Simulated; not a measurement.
# GaBH₄BrNO: an energy map over bond length B2–N3 and dihedral O1–B2–N3–Ga4

A grid of calculations on BBrGaH₄NO, SMILES OB[NH][GaH][Br], to see where the energy is lowest and how it rises around there.

Program: an electronic-structure code. Level of theory: RKS PBE-D4/def2-SVP. These are calculated values, not measurements.

## (1) Where the work starts

9 atoms, charge 0, spin multiplicity 1.

Atoms are counted from 1 here; the program's logs count them from 0.

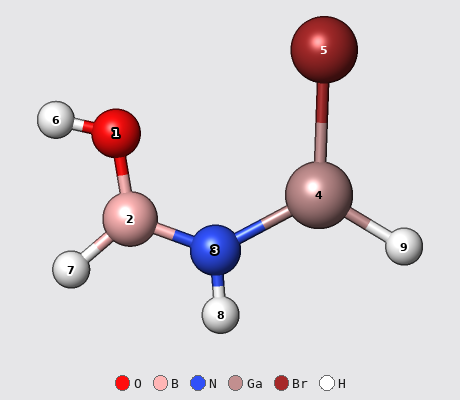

Start geometry, drawn with colours as in the key; atoms are numbered from 1 in the order of the file.

As a file:

```
O    -0.3778    1.4844    0.8760
B    -0.0175    0.2085    1.2200
N     0.2113   -0.7580    0.1901
Ga    0.1192   -0.6372   -1.6542
Br   -0.4413    1.3526   -2.6584
H    -0.5048    2.0482    1.6562
H     0.1134   -0.1254    2.3915
H     0.4747   -1.6884    0.5294
H     0.4227   -1.8846   -2.5507
```

This geometry comes from a loose relaxation at PBE in a small basis, which is not shown.

## (2) Geometry optimisation

input.yaml reads:

```yaml
crystal:
  periodic: [false, false, false]
  atoms:
    - { symbol: O, position_ang: [-0.377758, 1.484445, 0.876018] }
    - { symbol: B, position_ang: [-0.017495, 0.208451, 1.220016] }
    - { symbol: "N", position_ang: [0.211292, -0.758026, 0.190109] }
    - { symbol: Ga, position_ang: [0.119237, -0.637229, -1.654195] }
    - { symbol: Br, position_ang: [-0.441308, 1.352617, -2.658433] }
    - { symbol: H, position_ang: [-0.504782, 2.048203, 1.656208] }
    - { symbol: H, position_ang: [0.113423, -0.125389, 2.391492] }
    - { symbol: H, position_ang: [0.47473, -1.688414, 0.529431] }
    - { symbol: H, position_ang: [0.422661, -1.884646, -2.550655] }
basis:
  gaussian: { orbitals: def2-SVP }
hamiltonian:
  xc: pbe
  dispersion: d4
output:
  forces: true
relax:
  f_tol: 0.003
  max_steps: 120
```

On the command line:

```sh
$ dft run input.yaml --threads 1 --pin off --max-ram 2560MiB --backend cpu --events-out ev --progress --plain --runs-dir out
```

Output:

```text
Warning: RAYON_NUM_THREADS=1 ignored (pool sized by the plan → 1); use --threads N
The last accepted step is kept in <dir> (removed where the run ends without a failure and the disk answers)
Engine: dft, aarch64-unknown-linux-gnu
Functional definition: PBE
  parameter kappa = 0.804
  parameter beta = 0.06672455060314922
  exchange = pbe_x(kappa = kappa, mu = beta*pi^2/3)
  correlation = pbe_c(beta = beta)
1401 factors; their error is unknown
mean field evaluation 1: about -126652.8823 eV, gradient 8.1e1 eV
mean field evaluation 2: about -126579.3956 eV, gradient 1.7e2 eV
mean field evaluation 4: about -126664.9454 eV, gradient 1.3e1 eV
mean field evaluation 8: about -126665.2245 eV, gradient 1.3e-1 eV
mean field evaluation 16: about -126665.1293 eV, gradient 9.7e-4 eV
mean field -126665.12930029 eV, -4654.8576450775 hartree, gradient 8.0e-5 eV, S^2 0.000000; 0 other end points of the search recorded, 0 dependent functions left out
the calculation of the forces begins
reference -126665.12934155 eV, -4654.8576465935 hartree; 45, 45 occupied and 81, 81 virtual orbitals, 1401 factors
relax step   1: F+E_penalty+E_count = -126665.35073968 eV  Δ(F+E_penalty+E_count) = +0.000e0 eV  max|allowed force component| = 1.517e-2 eV/Å  Δτ_max = 0.0000 Å  (29 SCF iters, accepted)
these checks for a lower state are left out or cut short: starts, cluster_reference, orbital_swaps, neighbouring_geometries, increment
1401 factors; their error is unknown
mean field -126665.12932644 eV, -4654.8576460384 hartree, gradient 6.1e-5 eV, S^2 0.000000; 0 other end points of the search recorded, 0 dependent functions left out
the calculation of the forces begins
reference -126665.12936769 eV, -4654.8576475544 hartree; 45, 45 occupied and 81, 81 virtual orbitals, 1401 factors
relax step   2: F+E_penalty+E_count = -126665.35074761 eV  Δ(F+E_penalty+E_count) = -7.927e-6 eV  max|allowed force component| = 8.541e-3 eV/Å  Δτ_max = 0.0008 Å  (20 SCF iters, accepted)
these checks for a lower state are left out or cut short: starts, cluster_reference, orbital_swaps, neighbouring_geometries, increment
1401 factors; their error is unknown
mean field -126665.12933898 eV, -4654.8576464992 hartree, gradient 8.8e-5 eV, S^2 0.000000; 0 other end points of the search recorded, 0 dependent functions left out
the calculation of the forces begins
reference -126665.12938023 eV, -4654.8576480152 hartree; 45, 45 occupied and 81, 81 virtual orbitals, 1401 factors
relax step   3: F+E_penalty+E_count = -126665.35075128 eV  Δ(F+E_penalty+E_count) = -3.664e-6 eV  max|allowed force component| = 2.080e-3 eV/Å  Δτ_max = 0.0013 Å  (19 SCF iters, accepted)
1401 factors; their error is unknown
mean field evaluation 32: about -126663.5768 eV, gradient 2.2e1 eV
mean field -126665.12933898 eV, -4654.8576464992 hartree, gradient 8.8e-5 eV, S^2 0.000000; 1 other end points of the search recorded, 0 dependent functions left out
the calculation of the forces begins
reference -126665.12938023 eV, -4654.8576480152 hartree; 45, 45 occupied and 81, 81 virtual orbitals, 1401 factors
Total energy: -126665.35079253 eV, -4654.8657847669 hartree
Atom 0 at    -0.376573     1.484925     0.876456 Å, force     0.000676     0.000785    -0.001783 eV/Å
Atom 1 at    -0.017489     0.208441     1.219831 Å, force    -0.001469    -0.000522     0.001762 eV/Å
Atom 2 at     0.211338    -0.758020     0.190203 Å, force    -0.000135     0.002080     0.000575 eV/Å
Atom 3 at     0.119479    -0.637010    -1.654149 Å, force    -0.000118     0.000136    -0.000747 eV/Å
Atom 4 at    -0.442940     1.351810    -2.659253 Å, force    -0.000271    -0.000230    -0.000018 eV/Å
Atom 5 at    -0.503718     2.048057     1.657028 Å, force     0.000194    -0.000268     0.000537 eV/Å
Atom 6 at     0.111846    -0.125182     2.391709 Å, force     0.000360    -0.000155    -0.000383 eV/Å
Atom 7 at     0.474167    -1.688534     0.528422 Å, force     0.000475    -0.001911     0.000118 eV/Å
Atom 8 at     0.423891    -1.884476    -2.550255 Å, force     0.000286     0.000083    -0.000062 eV/Å
Dipole moment:     0.080565    -0.255967     0.382244 e Å
```

It took 19 s on 1 thread of Arm Neoverse V2, shared host; peak memory 0.18 GiB.

The steps of the relaxation:

```tsv
step	energy from step 1 (eV)	largest force component (eV/Å)
1	0.0000	0.0152
2	0.0000	0.0085
3	0.0000	0.0021
```

Bonds that changed most:

```tsv
bond	before (Å)	after (Å)	change (Å)
N3–H8	1.025	1.024	-0.000
B2–N3	1.431	1.431	-0.000
B2–H7	1.225	1.225	+0.000
Ga4–Br5	2.298	2.298	-0.000
N3–Ga4	1.851	1.851	+0.000
O1–H6	0.971	0.971	-0.000
Ga4–H9	1.566	1.566	+0.000
O1–B2	1.370	1.370	-0.000
```

## (3) The grid

- bond length B2–N3: 9 values from 1.230 to 2.003 Å
- dihedral O1–B2–N3–Ga4: 9 values from −180 to 140 °, periodic

Nothing else is relaxed (all other coordinates rigid). Energies count from the relaxed molecule at the same level. Points are written as (first, second).

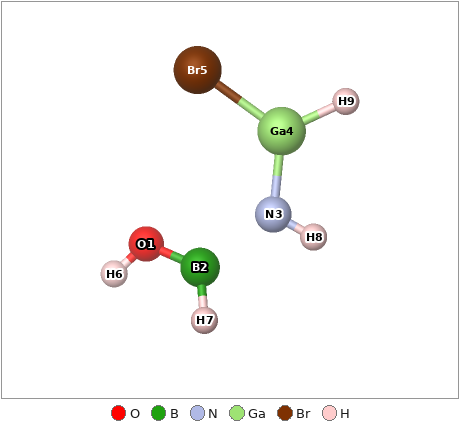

The geometry at (2.003 Å, 20°).

Of the runs on the grid, 3 are shown in the steps below; the others differ only in the two coordinates.

## (4) Point (2.003 Å, 20°)

input.yaml reads:

```yaml
crystal:
  periodic: [false, false, false]
  atoms:
    - { symbol: O, position_ang: [-0.376573, 1.484925, 0.876456] }
    - { symbol: B, position_ang: [-0.017489, 0.208441, 1.219831] }
    - { symbol: "N", position_ang: [0.3029, -1.144737, -0.221789] }
    - { symbol: Ga, position_ang: [0.681894, -0.957692, -2.023481] }
    - { symbol: Br, position_ang: [0.864392, 1.133522, -2.959147] }
    - { symbol: H, position_ang: [-0.503718, 2.048057, 1.657028] }
    - { symbol: H, position_ang: [0.111846, -0.125182, 2.391709] }
    - { symbol: H, position_ang: [0.248483, -2.119725, 0.08767] }
    - { symbol: H, position_ang: [0.883292, -2.218435, -2.93002] }
basis:
  gaussian: { orbitals: def2-SVP }
hamiltonian:
  xc: pbe
  dispersion: d4
output:
  forces: true
```

On the command line:

```sh
$ dft run input.yaml --threads 1 --pin off --max-ram 2560MiB --backend cpu --events-out ev --progress --plain --runs-dir out
```

Output:

```text
Warning: RAYON_NUM_THREADS=1 ignored (pool sized by the plan → 1); use --threads N
[... 6 set-up lines as earlier in the session ...]
1401 factors; their error is unknown
mean field evaluation 1: about -126649.5744 eV, gradient 8.3e1 eV
mean field evaluation 2: about -126562.7512 eV, gradient 1.8e2 eV
mean field evaluation 4: about -126661.4983 eV, gradient 2.6e1 eV
mean field evaluation 8: about -126662.8492 eV, gradient 2.1e-1 eV
mean field evaluation 16: about -126662.7547 eV, gradient 8.7e-4 eV
mean field -126662.75471971 eV, -4654.7703808506 hartree, gradient 2.8e-5 eV, S^2 0.000000; 0 other end points of the search recorded, 0 dependent functions left out
the calculation of the forces begins
reference -126662.75476257 eV, -4654.7703824255 hartree; 45, 45 occupied and 81, 81 virtual orbitals, 1401 factors
Total energy: -126662.96859966 eV, -4654.7782407939 hartree
Atom 0 at    -0.376573     1.484925     0.876456 Å, force     0.482380    -1.715064    -0.396140 eV/Å
Atom 1 at    -0.017489     0.208441     1.219831 Å, force     0.268426    -1.473165    -2.845192 eV/Å
Atom 2 at     0.302900    -1.144737    -0.221789 Å, force    -0.634547     3.483192     2.332552 eV/Å
Atom 3 at     0.681894    -0.957692    -2.023481 Å, force    -0.206671    -0.170890     0.746254 eV/Å
Atom 4 at     0.864392     1.133522    -2.959147 Å, force     0.010092     0.184644    -0.008413 eV/Å
Atom 5 at    -0.503718     2.048057     1.657028 Å, force     0.015219     0.068502     0.164723 eV/Å
Atom 6 at     0.111846    -0.125182     2.391709 Å, force     0.043625    -0.371886    -0.387866 eV/Å
Atom 7 at     0.248483    -2.119725     0.087670 Å, force     0.002452     0.004131     0.433952 eV/Å
Atom 8 at     0.883292    -2.218435    -2.930020 Å, force     0.019023    -0.009464    -0.039870 eV/Å
Dipole moment:    -0.176814     0.013691     0.822186 e Å
```

Run time: 4.7 s. Hardware: 1 thread of Arm Neoverse V2, shared host; peak memory 0.17 GiB.

On the map this point reads 54.9 kcal/mol.

## (5) Grid point (1.423 Å, −180°)

input.yaml reads:

```yaml
crystal:
  periodic: [false, false, false]
  atoms:
    - { symbol: O, position_ang: [-0.376573, 1.484925, 0.876456] }
    - { symbol: B, position_ang: [-0.017489, 0.208441, 1.219831] }
    - { symbol: "N", position_ang: [0.210126, -0.752903, 0.195654] }
    - { symbol: Ga, position_ang: [0.698263, -2.536498, 0.267962] }
    - { symbol: Br, position_ang: [1.03741, -3.564738, 2.295189] }
    - { symbol: H, position_ang: [-0.503718, 2.048057, 1.657028] }
    - { symbol: H, position_ang: [0.111846, -0.125182, 2.391709] }
    - { symbol: H, position_ang: [0.082312, -0.400117, -0.757515] }
    - { symbol: H, position_ang: [0.884819, -3.365089, -1.047516] }
basis:
  gaussian: { orbitals: def2-SVP }
hamiltonian:
  xc: pbe
  dispersion: d4
output:
  forces: true
```

On the command line:

```sh
$ dft run input.yaml --threads 1 --pin off --max-ram 2560MiB --backend cpu --events-out ev --progress --plain --runs-dir out
```

Output:

```text
Warning: RAYON_NUM_THREADS=1 ignored (pool sized by the plan → 1); use --threads N
[... 6 set-up lines as earlier in the session ...]
1401 factors; their error is unknown
mean field evaluation 1: about -126652.8879 eV, gradient 8.1e1 eV
mean field evaluation 2: about -126576.3277 eV, gradient 1.8e2 eV
mean field evaluation 4: about -126665.0614 eV, gradient 1.2e1 eV
mean field evaluation 8: about -126665.2892 eV, gradient 1.7e-1 eV
mean field evaluation 16: about -126665.1899 eV, gradient 1.1e-3 eV
mean field -126665.18986655 eV, -4654.8598708463 hartree, gradient 2.2e-5 eV, S^2 0.000000; 0 other end points of the search recorded, 0 dependent functions left out
the calculation of the forces begins
reference -126665.18990687 eV, -4654.8598723280 hartree; 45, 45 occupied and 81, 81 virtual orbitals, 1401 factors
Total energy: -126665.39621591 eV, -4654.8674540453 hartree
Atom 0 at    -0.376573     1.484925     0.876456 Å, force    -0.033863     0.106702    -0.180815 eV/Å
Atom 1 at    -0.017489     0.208441     1.219831 Å, force     0.060321    -0.174084     0.493858 eV/Å
Atom 2 at     0.210126    -0.752903     0.195654 Å, force     0.054815    -0.213779    -0.091726 eV/Å
Atom 3 at     0.698263    -2.536498     0.267962 Å, force    -0.037055     0.123845    -0.087008 eV/Å
Atom 4 at     1.037410    -3.564738     2.295189 Å, force    -0.012607     0.054696     0.049097 eV/Å
Atom 5 at    -0.503718     2.048057     1.657028 Å, force     0.000792    -0.000060     0.032478 eV/Å
Atom 6 at     0.111846    -0.125182     2.391709 Å, force    -0.008916     0.031143    -0.053130 eV/Å
Atom 7 at     0.082312    -0.400117    -0.757515 Å, force    -0.021534     0.062421    -0.186987 eV/Å
Atom 8 at     0.884819    -3.365089    -1.047516 Å, force    -0.001953     0.009115     0.024234 eV/Å
Dipole moment:    -0.084866     0.290484    -0.210905 e Å
```

Wall time 4.6 s (1 thread of Arm Neoverse V2, shared host); peak memory 0.17 GiB.

That is −1.0 kcal/mol from the zero.

## (6) Grid point (1.230 Å, −140°)

input.yaml reads:

```yaml
crystal:
  periodic: [false, false, false]
  atoms:
    - { symbol: O, position_ang: [-0.376573, 1.484925, 0.876456] }
    - { symbol: B, position_ang: [-0.017489, 0.208441, 1.219831] }
    - { symbol: "N", position_ang: [0.179255, -0.622517, 0.334562] }
    - { symbol: Ga, position_ang: [-0.257295, -2.416657, 0.211263] }
    - { symbol: Br, position_ang: [-1.380095, -3.457425, 1.925344] }
    - { symbol: H, position_ang: [-0.503718, 2.048057, 1.657028] }
    - { symbol: H, position_ang: [0.111846, -0.125182, 2.391709] }
    - { symbol: H, position_ang: [0.674459, -0.262662, -0.486781] }
    - { symbol: H, position_ang: [0.131025, -3.245284, -1.05934] }
basis:
  gaussian: { orbitals: def2-SVP }
hamiltonian:
  xc: pbe
  dispersion: d4
output:
  forces: true
```

On the command line:

```sh
$ dft run input.yaml --threads 1 --pin off --max-ram 2560MiB --backend cpu --events-out ev --progress --plain --runs-dir out
```

Output:

```text
Warning: RAYON_NUM_THREADS=1 ignored (pool sized by the plan → 1); use --threads N
[... 6 set-up lines as earlier in the session ...]
1401 factors; their error is unknown
mean field evaluation 1: about -126649.4167 eV, gradient 8.7e1 eV
mean field evaluation 2: about -126558.4892 eV, gradient 1.9e2 eV
mean field evaluation 4: about -126663.5390 eV, gradient 1.4e1 eV
mean field evaluation 8: about -126663.8795 eV, gradient 1.6e-1 eV
mean field evaluation 16: about -126663.7854 eV, gradient 1.2e-3 eV
mean field -126663.78544122 eV, -4654.8082591673 hartree, gradient 1.8e-5 eV, S^2 0.000000; 0 other end points of the search recorded, 0 dependent functions left out
the calculation of the forces begins
reference -126663.78548200 eV, -4654.8082606662 hartree; 45, 45 occupied and 81, 81 virtual orbitals, 1401 factors
Total energy: -126663.99647580 eV, -4654.8160145452 hartree
Atom 0 at    -0.376573     1.484925     0.876456 Å, force     0.063849     0.984592     0.069312 eV/Å
Atom 1 at    -0.017489     0.208441     1.219831 Å, force    -2.151942     7.596970     9.275159 eV/Å
Atom 2 at     0.179255    -0.622517     0.334562 Å, force     2.708723    -8.868771    -9.073090 eV/Å
Atom 3 at    -0.257295    -2.416657     0.211263 Å, force     0.270168    -0.172943    -0.045325 eV/Å
Atom 4 at    -1.380095    -3.457425     1.925344 Å, force     0.003755     0.113390     0.005886 eV/Å
Atom 5 at    -0.503718     2.048057     1.657028 Å, force     0.073400     0.067792     0.049601 eV/Å
Atom 6 at     0.111846    -0.125182     2.391709 Å, force    -0.431505     0.237321     0.337022 eV/Å
Atom 7 at     0.674459    -0.262662    -0.486781 Å, force    -0.485520    -0.002145    -0.624019 eV/Å
Atom 8 at     0.131025    -3.245284    -1.059340 Å, force    -0.050927     0.043794     0.005455 eV/Å
Dipole moment:     0.216091     0.155894    -0.235883 e Å
```

Wall time 4.5 s (1 thread of Arm Neoverse V2, shared host); peak memory 0.17 GiB.

On the map this point reads 31.2 kcal/mol.

## (7) Energy over the grid

81 points were computed. Energies in kcal/mol, from the relaxed molecule at the same level:

| dihedral O1–B2–N3–Ga4 (°) ↓, bond length B2–N3 (Å) → | 1.230 | 1.327 | 1.423 | 1.520 | 1.617 | 1.713 | 1.810 | 1.906 | 2.003 |
| --- | --- | --- | --- | --- | --- | --- | --- | --- | --- |
| 140 | 31.2 | 11.0 | 4.7 | 6.8 | 13.7 | 23.2 | 33.9 | 44.9 | 55.9 |
| 100 | 42.8 | 20.9 | 13.1 | 13.9 | 19.6 | 28.1 | 38.0 | 48.3 | 58.7 |
| 60 | 37.2 | 16.1 | 9.2 | 10.7 | 17.0 | 26.0 | 36.3 | 46.9 | 57.6 |
| 20 | 26.4 | 6.8 | 1.2 | 3.9 | 11.3 | 21.2 | 32.4 | 43.6 | 54.9 |
| −20 | 26.4 | 6.8 | 1.2 | 3.9 | 11.3 | 21.2 | 32.4 | 43.6 | 54.9 |
| −60 | 37.2 | 16.2 | 9.2 | 10.7 | 17.1 | 26.0 | 36.3 | 46.9 | 57.6 |
| −100 | 42.8 | 20.9 | 13.1 | 13.9 | 19.6 | 28.1 | 38.0 | 48.3 | 58.7 |
| −140 | 31.2 | 11.0 | 4.7 | 6.8 | 13.7 | 23.2 | 33.9 | 44.9 | 55.9 |
| −180 | 23.2 | 4.1 | −1.0 | 1.9 | 9.7 | 19.8 | 31.1 | 42.6 | 54.0 |

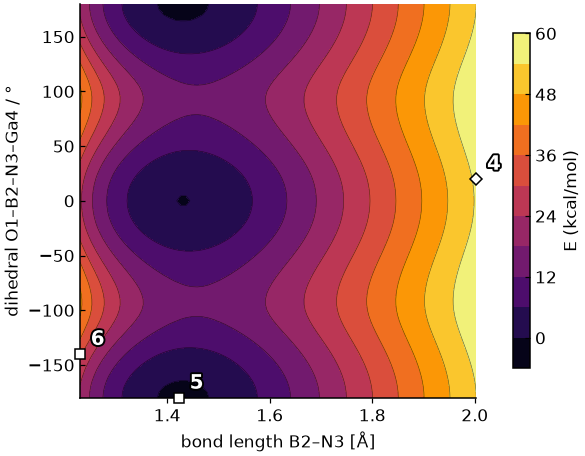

The map; numbers mark the steps of this session that print a point's run. In the figure: filled contours. Between grid points the surface is interpolated.

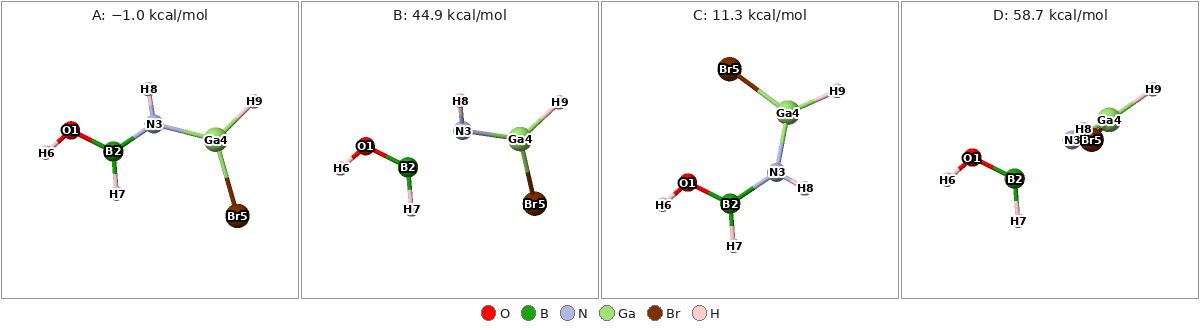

Structures on the grid, at one scale: A at (1.423 Å, −180°); B at (1.906 Å, −140°); C at (1.617 Å, −20°); D at (2.003 Å, 100°).

The dipole moment (D) at each point:

```csv
"dihedral O1–B2–N3–Ga4 (°) ↓, bond length B2–N3 (Å) →",1.230,1.327,1.423,1.520,1.617,1.713,1.810,1.906,2.003
140,1.71,1.80,2.00,2.28,2.61,2.97,3.35,3.72,4.09
100,2.04,2.16,2.37,2.66,2.98,3.33,3.69,4.03,4.38
60,2.06,2.15,2.33,2.59,2.89,3.23,3.58,3.93,4.27
20,2.11,2.13,2.24,2.43,2.70,3.00,3.34,3.69,4.04
−20,2.12,2.13,2.24,2.43,2.70,3.00,3.34,3.69,4.04
−60,2.07,2.15,2.33,2.59,2.90,3.23,3.58,3.93,4.27
−100,2.04,2.16,2.38,2.66,2.99,3.33,3.69,4.04,4.38
−140,1.71,1.81,2.00,2.28,2.61,2.97,3.35,3.72,4.10
−180,1.47,1.57,1.77,2.06,2.40,2.76,3.15,3.54,3.93
```

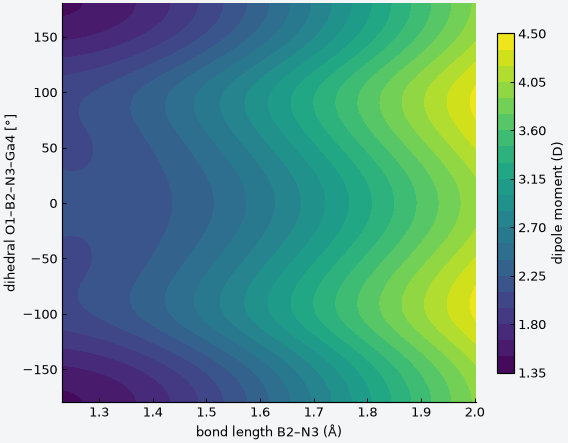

The dipole moment over the grid. The picture shows filled contours. Between grid points the surface is interpolated.

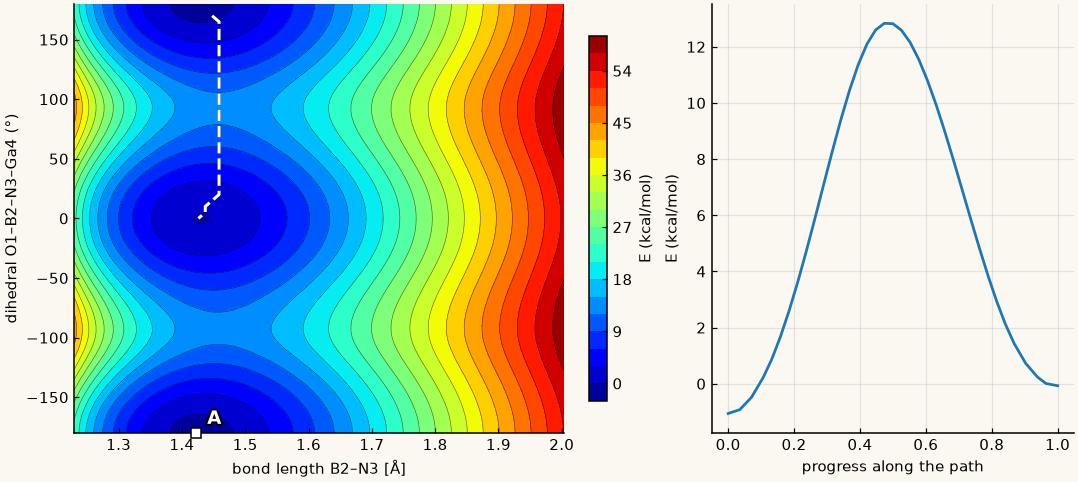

The easiest path on the interpolated surface, from its minimum near A. Drawn: filled contours, a line along the lowest path, the energy along the path at the right. Between grid points the surface is interpolated.

## (8) What came out

```
               quantity                                                                           value
           lowest point                                                 (1.423 Å, −180°), −1.0 kcal/mol
 highest computed point                                 (2.003 Å, 100°), 59.8 kcal/mol above the lowest
      dipole moment (D)  1.47 at (1.230 Å, −180°) to 4.38 at (2.003 Å, −100°); 1.77 at the lowest point
time for the whole task                                                 12 min on 1 thread, shared host
```

In words: The lowest computed point is at (1.423 Å, −180°), −1.0 kcal/mol from the relaxed molecule at the same level. The grid is coarse, so the true minimum lies between grid points and may sit elsewhere than the lowest one. A higher local minimum lies near (1.423 Å, 20°) (2.3 kcal/mol above the lowest at that grid point). The highest computed point, (2.003 Å, 100°), lies 59.8 kcal/mol above the lowest. On the interpolated surface the easiest way out of the lowest well to the well at (1.423 Å, 20°) passes a barrier of about 14 kcal/mol. Round the minimum the two coordinates are nearly uncoupled.
